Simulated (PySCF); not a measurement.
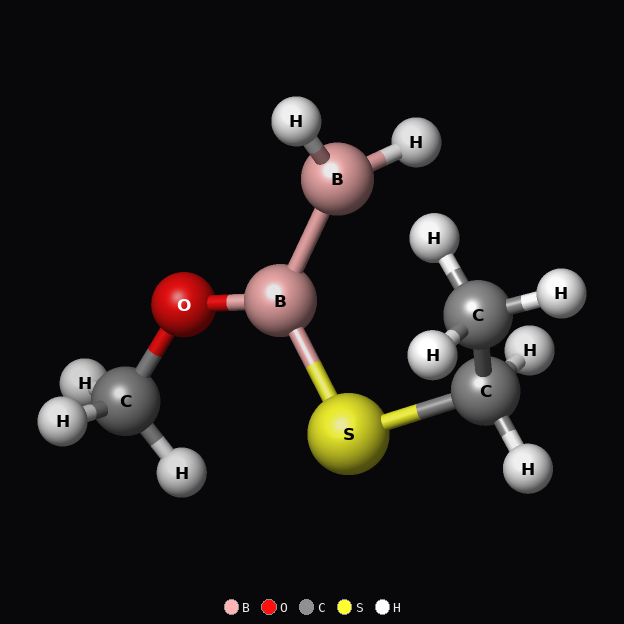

The computed structure is the end point of a GFN2-xTB optimisation. No frequency run is at hand to confirm it as a minimum. Properties computed with B3LYP/def2-SVPD, gas phase (PySCF 2.14.0). Excitations: vertical, linear response.

> Give the brightest of the 8 lowest singlets at this level.

6.28 eV.

> What is the lowest vertical singlet excitation?

3.98 eV.

> Give the dipole moment at this level.

0.94 D.

> Estimate the HOMO energy (Kohn–Sham orbital).

−6.79 eV.

The geometry is semi-empirical. Around B such bond lengths and angles can be off by a tenth of an ångström or more and by several degrees, and values that hang on the shape move with them.

Run time: the TDDFT B3LYP/def2-SVPD run behind this (17 atoms in its input) took 18 s of wall time on one thread of AMD EPYC 9R45, with a peak memory of 0.87 GiB. The host was shared with other jobs.
